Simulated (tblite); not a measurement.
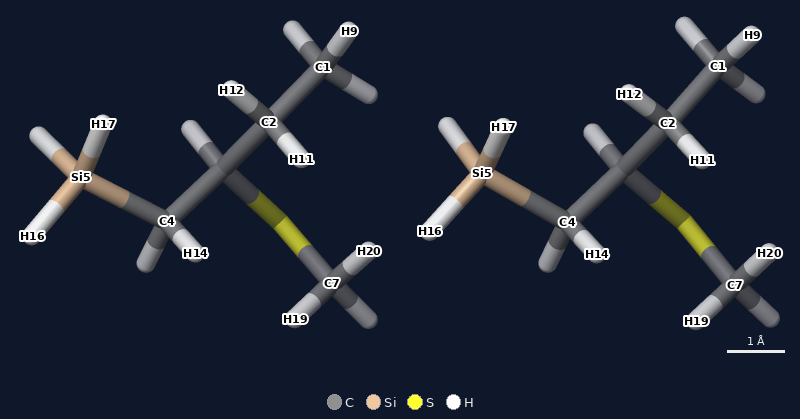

Two geometries of C5H14SSi, drawn at one scale. One is the start of a relaxation, the other its converged end. The picture is a stick view, seen at a tilt.

Theory: tblite, GFN2-xTB geometry optimisation, gas phase. 

Question: Which one is relaxed?

Answer: The right one is the relaxed one. The energy falls by 0.110 eV in 77 geometry steps. The largest move after the best rigid fit is that of an H atom, 0.29 Å. By element the largest moves are H 0.29 Å, S 0.09 Å, C 0.08 Å, Si 0.07 Å. Some distances before and after: H–Si 1.491 → 1.463 Å, C–Si 1.882 → 1.906 Å, C–C 1.547 → 1.523 Å, C–C 1.515 → 1.523 Å. Bond angles that change, for instance: S–C–H 104.7° → 101.2°, S–C–H 109.1° → 105.8°, C–C–H 106.3° → 109.4°.

Timing: the GFN2-xTB geometry optimisation behind this (21 atoms in its input) needed 0.46 s of wall time on one thread of Arm Neoverse V2, with a peak memory of 0.18 GiB. The host was shared with other jobs, which can slow a run.
